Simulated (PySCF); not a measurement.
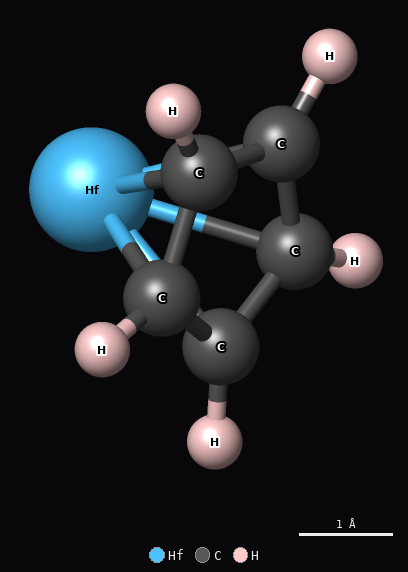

Starting structure of C$_{5}$H$_{5}$Hf (charge +3). A ball-and-stick model, seen from a free direction.

These are results of PySCF 2.14.0, RKS PBE0, Hf def2-SVP with ECP60, C def2-SVP, H def2-SVP; non-relativistic Hamiltonian with scalar-relativistic core potentials; density fitting, not measurements.

Input
```
mol = gto.M(atom='''
Hf    -0.00000    -0.00000    -0.52031
C      1.21000    -0.00000     1.43569
C      0.37391     1.15078     1.43569
C     -0.97891     0.71122     1.43569
C     -0.97891    -0.71122     1.43569
C      0.37391    -1.15078     1.43569
H      2.29997    -0.00001     1.48569
H      0.71074     2.18740     1.48569
H     -1.86071     1.35189     1.48569
H     -1.86072    -1.35188     1.48569
H      0.71072    -2.18740     1.48569''',
    basis={'Hf': 'def2-SVP', 'C': 'def2-SVP', 'H': 'def2-SVP'},
    ecp={'Hf': 'def2-SVP'},
    charge=3, spin=0)
mf = dft.RKS(mol, xc='PBE0')
mf.grids.atom_grid = (50, 194)  # f atoms: at least (60, 302), unpruned
mf = mf.density_fit()  # Hf def2-universal-JKFIT, C def2-universal-JKFIT, H def2-universal-JKFIT
mf.conv_tol = 1e-08; mf.max_cycle = 55
mf.kernel(dm0)
# quasi-Newton relaxation in Cartesian coordinates to a largest gradient under 0.00045 Eh/bohr, steps kept in the point group
```

Run as
```bash
OMP_NUM_THREADS=2 python run.py
```

> Predict the outcome.

Hf1 moves most after the best rigid fit: 0.065 Å. Largest moves by element: Hf 0.065 Å, H 0.028 Å, C 0.027 Å. Among the contacts that change: Hf1–C2 2.300 → 2.382 Å, C2–H7 1.091 → 1.105 Å, C2–C3 1.422 → 1.434 Å. Among the angles between lasting bonds that change: Hf1–C3–H8 124.4° → 121.4°. After 6 geometry steps the energy has fallen by 0.159 eV. The largest force component goes from 2.6 to 0.0049 eV/Å.

History of the run:

```
step  E − E(0), eV  largest force component, eV/Å
   0        0.0000                         2.5561
   1       -0.1135                         1.5215
   2       -0.1477                         0.6079
   3       -0.1563                         0.1834
   4       -0.1587                         0.0198
   5       -0.1590                         0.0173
   6       -0.1591                         0.0049
```

The structure at the end:

```xyz
11

Hf    0.0000    0.0000   -0.5850
C     1.2197    0.0000    1.4610
C     0.3769    1.1600    1.4610
C    -0.9868    0.7169    1.4610
C    -0.9868   -0.7169    1.4610
C     0.3769   -1.1600    1.4610
H     2.3250    0.0000    1.4733
H     0.7185    2.2112    1.4733
H    -1.8810    1.3666    1.4733
H    -1.8810   -1.3666    1.4733
H     0.7185   -2.2112    1.4733
```

After the run, drawn alike:

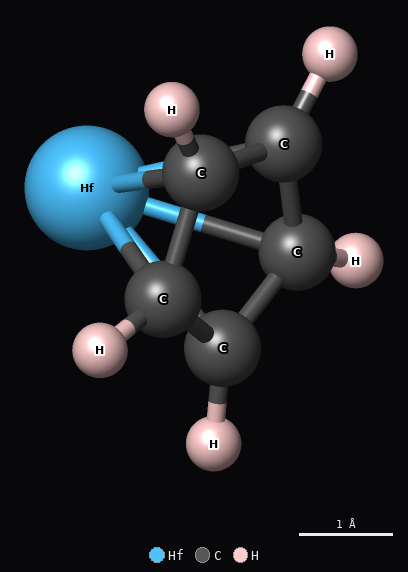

The PySCF run behind this (11 atoms in its input) needed 63 s on 2 threads of Arm Neoverse V1. The host was shared, so the time is rough.
